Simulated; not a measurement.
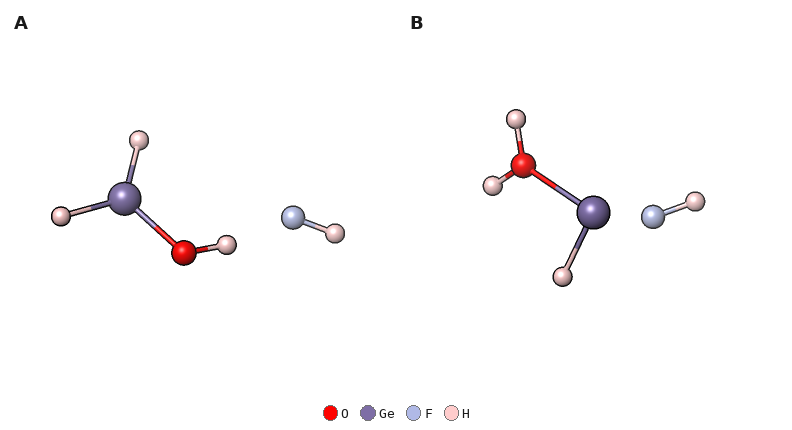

2 stationary structures of one formula. Charge +1, singlet. Geometries: PBE0-D4/def2-TZVP. Electronic energies: PBE-D4/def2-TZVPP, without zero-point energy. No frequency run is at hand to confirm each as a minimum. Each is one conformer, not always the lowest.

> Which is lowest in energy, and by how much?

B is lowest (C1); A lies 10.9 kcal/mol above it (Cs).

Time and hardware: of two timed runs behind this (PBE-D4/def2-TZVPP), the shorter took 0.6 s of wall time and the longer 0.65 s, on 2 threads of AMD EPYC 9B45. Shared hosts; development build.
